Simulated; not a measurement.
# Be2HgN2: a trial structure relaxed, part 2 of 4

Where does Be2HgN2 go from the start given, Sc2SO2 type (P6_3/mmc, No. 194)?

DFT PBE, scalar-relativistic, plane waves, PAW.

### 3 Rough relaxation on the coarse mesh

File input.yaml:

```yaml
crystal:
  lattice:
    - [3.2623933205, 0.0, 0.0]
    - [-1.6311966603, 2.8253154927, 0.0]
    - [0.0, 0.0, 11.6041360126]
  atoms:
    - { symbol: Be, position: [0.3333333333, 0.6666666667, 0.89298] }
    - { symbol: Be, position: [0.6666666667, 0.3333333333, 0.39298] }
    - { symbol: Be, position: [0.3333333333, 0.6666666667, 0.60702] }
    - { symbol: Be, position: [0.6666666667, 0.3333333333, 0.10702] }
    - { symbol: Hg, position: [0.0, 0.0, 0.25] }
    - { symbol: Hg, position: [0.0, 0.0, 0.75] }
    - { symbol: "N", position: [0.3333333333, 0.6666666667, 0.0661] }
    - { symbol: "N", position: [0.6666666667, 0.3333333333, 0.5661] }
    - { symbol: "N", position: [0.3333333333, 0.6666666667, 0.4339] }
    - { symbol: "N", position: [0.6666666667, 0.3333333333, 0.9339] }
basis:
  ecutwfc: 420
kpoints:
  mp_grid: { grid: [6, 6, 2] }
hamiltonian:
  xc: pbe
scf:
  occupations: { method: gaussian, width: 0.1 }
  lower_state_search: "off"
output:
  forces: true
  stress: true
  eigenvalues: true
relax:
  adjacent_minimum: "off"
  f_tol: 0.04
  max_steps: 70
  cell: { stress_tol: 0.4 }
```

On the command line:

```bash
$ dft run input.yaml --threads 1 --pin off --max-ram 2560MiB --backend cpu --events-out ev --progress --plain --runs-dir out
```

Output:

```text
Warning: RAYON_NUM_THREADS=1 ignored (pool sized by the plan → 1); use --threads N
Engine: dft, aarch64-unknown-linux-gnu
Pseudopotentials: kind: paw
Pseudopotential: Be, paw, valence charge 2, recommended cutoff 420 eV (normal), Be.paw
Pseudopotential: Hg, paw, valence charge 20, recommended cutoff 420 eV (normal), Hg.paw
Pseudopotential: N, paw, valence charge 5, recommended cutoff 420 eV (normal), N.paw
Functional definition: PBE
  parameter kappa = 0.804
  parameter beta = 0.06672455060314922
  exchange = pbe_x(kappa = kappa, mu = beta*pi^2/3)
  correlation = pbe_c(beta = beta)
Crystal: 10 atoms, lattice volume = 106.959 Å³
Basis set: ecut = 420 eV, 2139 PW (Γ), exchange–correlation on 48×48×160 points (8 copies of the dense FFT grid, shifted against one another)
Bands: 44, of which v1, the nominal top of the filled ones, is band 34 counted from 1 (33 counted from 0)
Symmetry: 24 space group operations
Space group: P63/mmc (ITA 194), of the structure as read, at distance tolerance 4.7e-5 Å
k-points: 14 of 72
Non-local potential: Be, projectors of the file, l = 0: 2, l = 1: 2, l = 2: 1
Non-local potential: Hg, projectors of the file, l = 0: 3, l = 1: 2, l = 2: 2, l = 3: 1
Non-local potential: N, projectors of the file, l = 0: 2, l = 1: 2, l = 2: 1
PAW form: soft (Blöchl's): semilocal exchange-correlation on the pseudo side does not see the compensation charge
PAW one-centre angular grid: Be, 110 points (default); XC on 64 Gauss nodes
PAW one-centre angular grid: Hg, 590 points (default); XC on 64 Gauss nodes
PAW one-centre angular grid: N, 110 points (default); XC on 64 Gauss nodes
Initial density: superposition of atomic densities (neutral atoms: chi_scale 0, normalization atom), corrected by the library's trained network
Initial wavefunctions: pseudopotential atomic-orbital guess
Functional: x = pbe(κ = 0.804, μ = 0.2195149727645171), c = pbe(β = 0.06672455060314922)
SCF iter   1: F=—  HF=-29527.414089 eV  |F-HF|=—  |Δ(HF+E_count)|=         —  Δρ=7.74e-3  dr2=3.64e-2  ethr=1.77e-3  ⟨swp⟩=7.2  Hψ=2657  notcnv=0  defer=23
preconditioner: auto → Kerker (q_TF=auto, 2.530 Å⁻¹)  [metal: Δε(μ)=0.088 eV  Ē_g=10.755 eV  σ=0.100 eV  W_gap=0.41  n_scr=38 (ndim 8)  ℏωp=25.9 eV  f_vac=0.006  D(μ)=1.38/eV (n_scr^D=4)]
SCF iter   2: F=—  HF=-29527.409131 eV  |F-HF|=—  |Δ(HF+E_count)|=   4.96e-3  Δρ=3.78e-3  dr2=9.42e-3  ethr=5.35e-5  ⟨swp⟩=1.1  Hψ=732  notcnv=0  defer=26
SCF iter   3: F=—  HF=-29527.407213 eV  |F-HF|=—  |Δ(HF+E_count)|=   1.92e-3  Δρ=5.80e-4  dr2=4.38e-4  ethr=1.39e-5  ⟨swp⟩=2.1  Hψ=770  notcnv=0  defer=26
SCF iter   4: F=—  HF=-29527.407250 eV  |F-HF|=—  |Δ(HF+E_count)|=   3.65e-5  Δρ=2.35e-4  dr2=6.76e-5  ethr=6.44e-7  ⟨swp⟩=2.3  Hψ=795  notcnv=0  defer=26
SCF iter   5: F=—  HF=-29527.407318 eV  |F-HF|=—  |Δ(HF+E_count)|=   6.82e-5  Δρ=5.29e-5  dr2=6.68e-6  ethr=9.93e-8  ⟨swp⟩=2.6  Hψ=841  notcnv=0  defer=26
SCF iter   6: F=—  HF=-29527.407320 eV  |F-HF|=—  |Δ(HF+E_count)|=   1.84e-6  Δρ=2.24e-5  dr2=1.43e-6  ethr=9.82e-9  ⟨swp⟩=2.6  Hψ=927  notcnv=0  defer=26
SCF iter   7: F=—  HF=-29527.407320 eV  |F-HF|=—  |Δ(HF+E_count)|=   4.20e-7  Δρ=7.24e-6  dr2=1.36e-7  ethr=2.10e-9  ⟨swp⟩=2.0  Hψ=876  notcnv=0  defer=26
SCF iter   8: F=-29527.407320 eV  HF=-29527.407320 eV  |F-HF|=4.50e-9  |Δ(HF+E_count)|=   6.67e-9  Δρ=2.35e-6  dr2=8.98e-9  ethr=1.47e-10  ⟨swp⟩=9.6  Hψ=2400  notcnv=0
SCF 1 converged in 8 iterations: F = -29527.407320 eV  dr2 = 8.98e-9
relax step   1: F+E_penalty+E_count = -29527.40732027 eV  Δ(F+E_penalty+E_count) = +0.000e0 eV  max|allowed force component| = 3.467e0 eV/Å  Δτ_max = 0.0000 Å  P = -7.670 GPa  Ω = 106.959 Å³  (8 SCF iters, dr2 threshold 1.00e-7 eV, accepted)
Crystal: 10 atoms, lattice volume = 106.163 Å³
Basis set: ecut = 420 eV, 2127 PW (Γ), exchange–correlation on 48×48×160 points (8 copies of the dense FFT grid, shifted against one another)
Initial density: handed on by an earlier stage of this run
Initial wavefunctions: those handed on with the density
SCF iter   1: F=—  HF=-29532.147722 eV  |F-HF|=—  |Δ(HF+E_count)|=         —  Δρ=4.39e-2  dr2=4.02e0  ethr=3.10e-3  ⟨swp⟩=6.1  Hψ=2116  notcnv=0  defer=12
preconditioner: auto → Kerker (q_TF=auto, 2.533 Å⁻¹)  [metal: Δε(μ)=0.070 eV  Ē_g=11.373 eV  σ=0.100 eV  W_gap=0.38  n_scr=38 (ndim 8)  ℏωp=26.0 eV  f_vac=0.000  D(μ)=1.94/eV (n_scr^D=6)]
SCF iter   2: F=—  HF=-29531.654875 eV  |F-HF|=—  |Δ(HF+E_count)|=   4.93e-1  Δρ=2.01e-2  dr2=1.20e0  ethr=3.10e-3  ⟨swp⟩=2.0  Hψ=792  notcnv=0  defer=59
preconditioner: auto → Resta (q_TF=auto, 2.533 Å⁻¹)  ε∞=6.3  [insulator: Δε(μ)=0.100 eV  Ē_g=11.318 eV  σ=0.100 eV  W_gap=0.52  n_scr=38 (ndim 8)  ℏωp=26.0 eV  f_vac=0.001  D(μ)=2.22/eV (n_scr^D=6)  ε∞_Penn≈6.3]
SCF iter   3: F=—  HF=-29531.452202 eV  |F-HF|=—  |Δ(HF+E_count)|=   2.03e-1  Δρ=5.16e-3  dr2=2.05e-2  ethr=1.77e-3  ⟨swp⟩=2.1  Hψ=740  notcnv=0  defer=70
SCF iter   4: F=—  HF=-29531.447081 eV  |F-HF|=—  |Δ(HF+E_count)|=   5.12e-3  Δρ=1.07e-3  dr2=2.56e-3  ethr=3.01e-5  ⟨swp⟩=2.7  Hψ=1165  notcnv=0  defer=60
SCF iter   5: F=—  HF=-29531.446717 eV  |F-HF|=—  |Δ(HF+E_count)|=   3.65e-4  Δρ=2.54e-4  dr2=5.54e-5  ethr=3.76e-6  ⟨swp⟩=2.4  Hψ=837  notcnv=0  defer=60
SCF iter   6: F=—  HF=-29531.446662 eV  |F-HF|=—  |Δ(HF+E_count)|=   5.43e-5  Δρ=6.07e-5  dr2=2.93e-6  ethr=8.15e-8  ⟨swp⟩=2.2  Hψ=826  notcnv=0  defer=60
SCF iter   7: F=-29531.446663 eV  HF=-29531.446663 eV  |F-HF|=1.31e-7  |Δ(HF+E_count)|=   8.47e-7  Δρ=9.93e-6  dr2=1.15e-7  ethr=1.47e-9  ⟨swp⟩=10.6  Hψ=2861  notcnv=0
SCF 2 converged in 7 iterations: F = -29531.446663 eV  dr2 = 1.15e-7
relax step   2: F+E_penalty+E_count = -29531.44666327 eV  Δ(F+E_penalty+E_count) = -4.039e0 eV  max|allowed force component| = 2.500e0 eV/Å  Δτ_max = 0.1950 Å  P = -10.444 GPa  Ω = 106.163 Å³  energy of the carried Pulay correction = +1.702e-3 eV  (7 SCF iters, dr2 threshold 1.00e-6 eV, accepted)
Crystal: 10 atoms, lattice volume = 97.772 Å³
Basis set: ecut = 420 eV, 1887 PW (Γ), exchange–correlation on 48×48×160 points (8 copies of the dense FFT grid, shifted against one another)
iter 1 solved again at ethr=2.94e-3 eV; its pass at ethr=3.10e-3 eV (dr2=2.00e0 eV) is discarded
SCF iter   1: F=—  HF=-29534.696305 eV  |F-HF|=—  |Δ(HF+E_count)|=         —  Δρ=3.27e-2  dr2=1.99e0  ethr=2.94e-3  ⟨swp⟩=1.4  Hψ=3167  notcnv=0
preconditioner: auto → Resta (q_TF=auto, 2.568 Å⁻¹)  ε∞=5.8  [insulator: Δε(μ)=0.838 eV  Ē_g=12.323 eV  σ=0.100 eV  W_gap=0.85  n_scr=26 (ndim 8)  ℏωp=27.1 eV  f_vac=0.000  D(μ)=0.64/eV (n_scr^D=4)  ε∞_Penn≈5.8]
SCF iter   2: F=—  HF=-29534.352311 eV  |F-HF|=—  |Δ(HF+E_count)|=   3.44e-1  Δρ=1.31e-2  dr2=3.88e-1  ethr=2.93e-3  ⟨swp⟩=2.0  Hψ=758  notcnv=0
SCF iter   3: F=—  HF=-29534.274575 eV  |F-HF|=—  |Δ(HF+E_count)|=   7.77e-2  Δρ=2.55e-3  dr2=7.18e-3  ethr=5.71e-4  ⟨swp⟩=2.1  Hψ=834  notcnv=0  defer=66
SCF iter   4: F=—  HF=-29534.274298 eV  |F-HF|=—  |Δ(HF+E_count)|=   2.77e-4  Δρ=5.40e-4  dr2=2.93e-4  ethr=1.06e-5  ⟨swp⟩=2.1  Hψ=717  notcnv=0  defer=66
SCF iter   5: F=—  HF=-29534.274401 eV  |F-HF|=—  |Δ(HF+E_count)|=   1.02e-4  Δρ=1.14e-4  dr2=1.68e-5  ethr=4.30e-7  ⟨swp⟩=2.4  Hψ=856  notcnv=0  defer=66
SCF iter   6: F=-29534.274414 eV  HF=-29534.274413 eV  |F-HF|=4.15e-7  |Δ(HF+E_count)|=   1.24e-5  Δρ=2.42e-5  dr2=6.87e-7  ethr=1.47e-9  ⟨swp⟩=10.5  Hψ=2999  notcnv=0
SCF 3 converged in 6 iterations: F = -29534.274414 eV  dr2 = 6.87e-7
relax step   3: F+E_penalty+E_count = -29534.27441362 eV  Δ(F+E_penalty+E_count) = -2.828e0 eV  max|allowed force component| = 1.160e0 eV/Å  Δτ_max = 0.1968 Å  P = -2.959 GPa  Ω = 97.772 Å³  energy of the carried Pulay correction = +2.045e-2 eV  (6 SCF iters, dr2 threshold 1.00e-6 eV, accepted)
[... 11 lines left out ...]
relax step   4: F+E_penalty+E_count = -29534.62832961 eV  Δ(F+E_penalty+E_count) = -3.539e-1 eV  max|allowed force component| = 6.960e-1 eV/Å  Δτ_max = 0.1665 Å  P = -0.112 GPa  Ω = 95.512 Å³  energy of the carried Pulay correction = +2.576e-2 eV  (6 SCF iters, dr2 threshold 1.00e-6 eV, accepted)
[... 11 lines left out ...]
relax step   5: F+E_penalty+E_count = -29534.74779310 eV  Δ(F+E_penalty+E_count) = -1.195e-1 eV  max|allowed force component| = 1.443e-1 eV/Å  Δτ_max = 0.0538 Å  P = +1.057 GPa  Ω = 95.298 Å³  energy of the carried Pulay correction = +2.627e-2 eV  (6 SCF iters, dr2 threshold 1.00e-6 eV, accepted)
[... 12 lines left out ...]
relax step   6: F+E_penalty+E_count = -29534.75164939 eV  Δ(F+E_penalty+E_count) = -3.856e-3 eV  max|allowed force component| = 1.061e-2 eV/Å  Δτ_max = 0.0047 Å  P = -0.568 GPa  Ω = 96.208 Å³  energy of the carried Pulay correction = +2.411e-2 eV  (6 SCF iters, dr2 threshold 1.00e-6 eV, accepted)
[... 13 lines left out ...]
relax step   7: F+E_penalty+E_count = -29534.75331691 eV  Δ(F+E_penalty+E_count) = -1.668e-3 eV  max|allowed force component| = 1.113e-2 eV/Å  Δτ_max = 0.0007 Å  P = -0.164 GPa  Ω = 95.993 Å³  energy of the carried Pulay correction = +2.462e-2 eV  (6 SCF iters, dr2 threshold 1.00e-6 eV, accepted)
[... 12 lines left out ...]
relax step   8: F+E_penalty+E_count = -29534.74501940 eV  Δ(F+E_penalty+E_count) = +8.298e-3 eV  max|allowed force component| = 1.052e-2 eV/Å  Δτ_max = 0.0000 Å  P = -0.305 GPa  Ω = 95.993 Å³  stress off target by 5.52e-1 GPa  SCF on the basis re-selected at this cell (its energy is not comparable with the rows above)  (6 SCF iters)
[... 14 lines left out ...]
relax step   9: F+E_penalty+E_count = -29534.74653189 eV  Δ(F+E_penalty+E_count) = -1.512e-3 eV  max|allowed force component| = 2.912e-3 eV/Å  Δτ_max = 0.0024 Å  P = +0.018 GPa  Ω = 95.904 Å³  energy of the carried Pulay correction = +4.075e-4 eV  (6 SCF iters, dr2 threshold 7.61e-7 eV, accepted)
iter 1 solved again at ethr=3.14e-7 eV; its pass at ethr=3.10e-3 eV (dr2=2.13e-4 eV) is discarded
SCF iter   1: F=—  HF=-29534.745776 eV  |F-HF|=—  |Δ(HF+E_count)|=         —  Δρ=7.86e-5  dr2=1.99e-7  ethr=3.14e-7  ⟨swp⟩=3.1  Hψ=4220  notcnv=0
eigensolver tolerance schedule: the retry pair's looser diagonalisation over-reported the residual by 1074.44 of it (diagonalisation noise at 0.12 of the residual, at the tolerance the schedule requests for it); recorded, not acted on — ethr = c·dr2/N_el stays at c = 1.0e-1
preconditioner: auto → Resta (q_TF=auto, 2.576 Å⁻¹)  ε∞=5.7  [insulator: Δε(μ)=0.343 eV  Ē_g=12.576 eV  σ=0.100 eV  W_gap=0.88  n_scr=28 (ndim 8)  ℏωp=27.3 eV  f_vac=0.000  D(μ)=0.74/eV (n_scr^D=4)  ε∞_Penn≈5.7]
SCF iter   2: F=—  HF=-29534.745987 eV  |F-HF|=—  |Δ(HF+E_count)|=   2.10e-4  Δρ=4.00e-5  dr2=4.94e-8  ethr=2.92e-10  ⟨swp⟩=2.1  Hψ=983  notcnv=0
iter 3 did not close the SCF: its close was put off for the readings that it lacked (scf_convergence_deferred on its scf_iter line)
SCF iter   3: F=-29534.745994 eV  HF=-29534.745994 eV  |F-HF|=3.78e-8  |Δ(HF+E_count)|=   7.32e-6  Δρ=3.13e-6  dr2=6.55e-10  ethr=7.27e-11  ⟨swp⟩=2.0  Hψ=981  notcnv=0
iter 4 did not close the SCF: its close was put off for the readings that it lacked (scf_convergence_deferred on its scf_iter line)
SCF iter   4: F=-29534.745994 eV  HF=-29534.745994 eV  |F-HF|=1.67e-10  |Δ(HF+E_count)|=   3.78e-8  Δρ=4.20e-7  dr2=7.18e-11  ethr=1.00e-12  ⟨swp⟩=2.0  Hψ=981  notcnv=0
iter 5 did not close the SCF: its close was put off for the readings that it lacked (scf_convergence_deferred on its scf_iter line)
SCF iter   5: F=-29534.745994 eV  HF=-29534.745994 eV  |F-HF|=1.46e-11  |Δ(HF+E_count)|=  1.75e-10  Δρ=4.47e-8  dr2=1.49e-12  ethr=1.00e-12  ⟨swp⟩=1.0  Hψ=616  notcnv=0
iter 6 did not close the SCF: its close was put off for the readings that it lacked (scf_convergence_deferred on its scf_iter line)
SCF iter   6: F=-29534.745994 eV  HF=-29534.745994 eV  |F-HF|=1.82e-11  |Δ(HF+E_count)|=  1.09e-11  Δρ=1.12e-8  dr2=1.31e-13  ethr=1.00e-12  ⟨swp⟩=1.0  Hψ=616  notcnv=0
SCF iter   7: F=-29534.745994 eV  HF=-29534.745994 eV  |F-HF|=7.28e-12  |Δ(HF+E_count)|=  1.82e-11  Δρ=3.53e-9  dr2=1.12e-14  ethr=1.00e-12  ⟨swp⟩=2.2  Hψ=1507  notcnv=0
SCF 10 converged in 7 iterations: F = -29534.745994 eV  dr2 = 1.12e-14
relax step  10: F+E_penalty+E_count = -29534.74599393 eV  Δ(F+E_penalty+E_count) = +5.380e-4 eV  max|allowed force component| = 2.915e-3 eV/Å  Δτ_max = 0.0000 Å  P = +0.009 GPa  Ω = 95.904 Å³  stress off target by 3.87e-2 GPa  SCF on the basis re-selected at this cell (its energy is not comparable with the rows above)  (7 SCF iters)
basis re-selected at this cell: Δ(F+E_penalty+E_count) = +5.380e-4 eV, ΔP = -0.009 GPa vs the last step (what re-selecting the basis moved, of the pressure what is left beyond the Pulay correction that the steps carried, after the strain that the cell walked since its last selection, with what the two solves' SCF thresholds leave and, on support functions, any second-order correction that the steps lacked; it is no measure of the basis error at this ecutwfc). This SCF's stress stands 3.87e-2 GPa from its target on what of the cell is left free (relax.cell.stress_tol is 4.00e-1 GPa) and its largest allowed force component is 2.91e-3 eV/Å (relax.f_tol is 4.00e-2 eV/Å): within both
SCF converged after 7 iterations
Free energy (F): -29534.745994 eV
Harris-Foulkes:  -29534.745994 eV  (|F-HF|=7.28e-12)
Internal energy: -29534.742314 eV  (E = F + TS)
E sigma→0 (E₀):  -29534.744154 eV
Entropy (-TS):   -0.003680 eV (-0.368 meV/atom)
Fermi energy:    12.151559 eV
--- Per-component energies (eV) ---
  E_band       = -721.223950
  E_kinetic    = 1810.031619
  E_local      = -6953.005065  (includes V_loc(G=0)·N_el)
  E_nonlocal   = 349.092707
  E_hartree    = 2973.249202
  E_xc         = -759.543977
  E_vxc        = -912.659846  (∫ρ·V_xc dr)
  E_paw        = -20634.869778  (= ΣΔE_a)
  E_vpaw       = -961.184218  (= ΣTr[D̂ρ^β])
  E_aug_tail   = 0.002446  (compensation charges beyond the density's cutoff)
  E_ewald      = -6319.699468
  E_smearing   = -0.003680  (= −TS)
  E_closure    = 0.000000  (closes the sum)
  Σ components = -29534.745994   (vs F -29534.745994, Δ=0.00e0)
--- Forces (eV/Å), atoms counted from 1 ---
  atom   1  Be    -0.00000000     0.00000000    -0.00214765
  atom   2  Be     0.00000000    -0.00000000    -0.00214765
  atom   3  Be    -0.00000000     0.00000000     0.00214765
  atom   4  Be     0.00000000    -0.00000000     0.00214765
  atom   5  Hg     0.00000000     0.00000000     0.00000000
  atom   6  Hg    -0.00000000     0.00000000     0.00000000
  atom   7  N      0.00000000    -0.00000000    -0.00291488
  atom   8  N     -0.00000000     0.00000000    -0.00291488
  atom   9  N      0.00000000    -0.00000000     0.00291488
  atom  10  N     -0.00000000     0.00000000     0.00291488
  max |Σ_I F_I| component: 9.25e-17 eV/Å
--- Stress (GPa, compression-positive) ---
       -0.005826      -0.000000       0.000000
       -0.000000      -0.005826       0.000000
        0.000000       0.000000       0.038732
  P = ⅓ Tr σ = 0.0090 GPa (0.090 kbar)
--- Band table (eV; the first three rows and the last of 14) ---
  k-point 0: bands = ["-102.8191", "-102.8191", "-51.3273", "-51.3273", "-51.3273", "-51.3273", "-51.2050", "-51.2050", "-3.4447", "-3.1934", "-2.0384", "-1.5053", "2.7548", "3.2896", "4.6452", "4.6452", "4.6482", "4.6482", "5.0513", "5.7753", "5.7753", "5.7759", "5.7759", "6.5664", "6.7000", "10.4381", "10.9296", "10.9296", "10.9664", "10.9664", "11.4562", "12.0478", "12.0478", "12.0675", "12.0675", "14.2527", "17.4781", "18.6780", "20.6181", "21.0404", "21.9388", "21.9388", "22.3247", "22.3247"]
  k-point 1: bands = ["-102.8191", "-102.8191", "-51.3273", "-51.3273", "-51.3273", "-51.3273", "-51.2050", "-51.2050", "-3.3363", "-3.3363", "-1.7631", "-1.7631", "3.0437", "3.0437", "4.6467", "4.6467", "4.6467", "4.6467", "5.3968", "5.3968", "5.7756", "5.7756", "5.7756", "5.7756", "8.5970", "8.5970", "10.9480", "10.9480", "10.9480", "10.9480", "12.0581", "12.0581", "12.0581", "12.0581", "13.1615", "13.1615", "18.1059", "18.1059", "20.8611", "20.8611", "22.0553", "22.0553", "22.0553", "22.0553"]
  k-point 2: bands = ["-102.8185", "-102.8185", "-51.3448", "-51.3448", "-51.3319", "-51.3319", "-51.2031", "-51.2031", "-3.1095", "-2.9075", "-1.7531", "-1.3540", "3.3691", "3.7537", "4.5017", "4.5334", "5.0084", "5.0122", "5.0876", "5.2434", "5.4511", "5.6660", "5.6767", "6.4903", "7.5163", "9.1916", "9.9396", "10.4135", "10.5048", "10.6294", "10.6535", "11.7244", "11.7415", "11.8493", "12.4104", "13.9178", "18.3980", "18.5900", "20.3678", "21.0466", "21.3845", "21.7571", "22.1200", "23.1382"]
  k-point 13: bands = ["-102.8162", "-102.8162", "-51.3768", "-51.3768", "-51.3766", "-51.3766", "-51.1965", "-51.1965", "-1.1466", "-1.1466", "-1.0907", "-1.0907", "4.4084", "4.4084", "4.6986", "4.6986", "4.8322", "4.8322", "4.9429", "4.9429", "4.9784", "4.9784", "6.8742", "6.8742", "8.2339", "8.2339", "8.5715", "8.5715", "8.7423", "8.7423", "10.6898", "10.6898", "11.0265", "11.0265", "13.7490", "13.7490", "15.9857", "15.9857", "17.9470", "17.9470", "20.7645", "20.7645", "21.2456", "21.2456"]
--- Relaxed structure (8 steps of the walk, 8 accepted, 2 SCFs on fresh bases) ---
  F+E_penalty+E_count = -29534.74599393 eV   max|allowed force component| = 2.915e-3 eV/Å   (the final SCF, on the basis selected at the relaxed cell)
  cell:  # Å, volume = 95.9044 Å³
    - [3.007080502873003, 2.6608457309088725e-11, 0.0]
    - [-1.503540251459545, 2.604208106699601, 0.0]
    - [0.0, 0.0, 12.246657545288157]
  atoms:
    - { symbol: Be, position: [0.33333333333333337, 0.6666666666666667, 0.9366140907290861] }
    - { symbol: Be, position: [0.6666666666666667, 0.33333333333333337, 0.4366140907290857] }
    - { symbol: Be, position: [0.33333333333333337, 0.6666666666666667, 0.5633859092709145] }
    - { symbol: Be, position: [0.6666666666666667, 0.33333333333333337, 0.0633859092709143] }
    - { symbol: Hg, position: [-2.795652558118237e-33, 5.928247943414113e-33, 0.25000000000000006] }
    - { symbol: Hg, position: [2.0911247095822953e-33, -4.842122020681649e-33, 0.7500000000000001] }
    - { symbol: N, position: [0.33333333333333337, 0.6666666666666667, 0.08867402826815018] }
    - { symbol: N, position: [0.6666666666666667, 0.33333333333333337, 0.5886740282681504] }
    - { symbol: N, position: [0.33333333333333337, 0.6666666666666667, 0.41132597173184976] }
    - { symbol: N, position: [0.6666666666666667, 0.33333333333333337, 0.9113259717318498] }
```

It took 44 s on 1 thread of Arm Neoverse V1, shared host; peak memory 0.39 GiB.

Step by step:

```
step  energy from step 1 (eV/cell)  largest force component (eV/Å)  pressure (GPa)  volume (Å³)
   1                        0.0000                          3.4666           -7.67       106.96
   2                       -4.0393                          2.4998          -10.44       106.16
   3                       -6.8671                          1.1596           -2.96        97.77
   4                       -7.2210                          0.6960           -0.11        95.51
   5                       -7.3405                          0.1443            1.06        95.30
   6                       -7.3443                          0.0106           -0.57        96.21
   7                       -7.3460                          0.0111           -0.16        95.99
   8                       -7.3377                          0.0105           -0.30        95.99
   9                       -7.3392                          0.0029            0.02        95.90
  10                       -7.3387                          0.0029            0.01        95.90
```

Step 1 is the start. Steps 8, 10 each repeat the geometry before them on a plane-wave basis chosen anew, so the energy can jump there without any move.

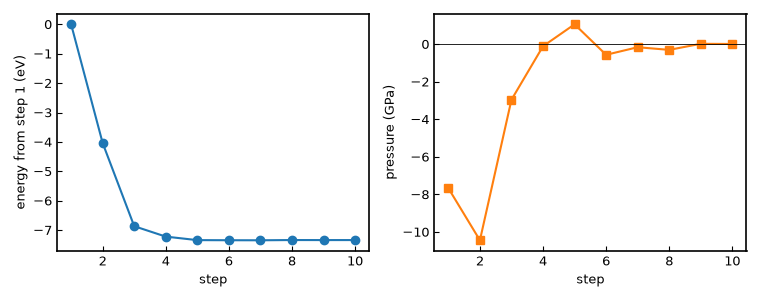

Energy and pressure along the relaxation.

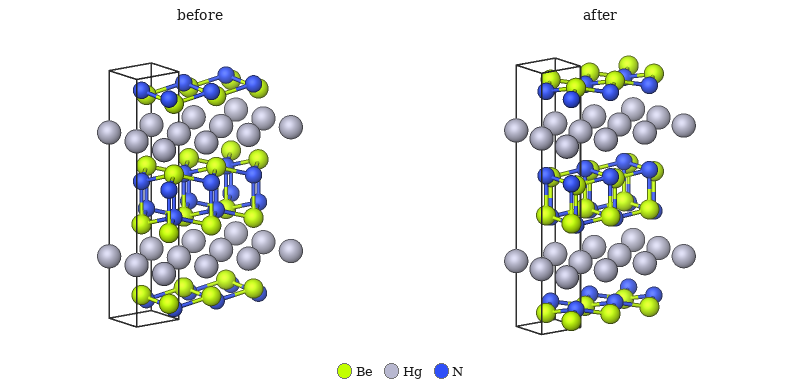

Before and after, at one scale.

|  | before | after | change |
| --- | --- | --- | --- |
| a (Å) | 3.262 | 3.007 | -7.8 % |
| b (Å) | 3.262 | 3.007 | -7.8 % |
| c (Å) | 11.604 | 12.247 | +5.5 % |
| volume (Å³/atom) | 10.70 | 9.59 | -10.3 % |
| shortest distance (Å) | 1.942 | 1.764 | -9.2 % |
| space group (0.01 Å) | P6_3/mmc | P6_3/mmc | same |

Forces and stress were held to the start's 24 operations: a distortion of lower symmetry was not tested.

[end of part 2 of 4]
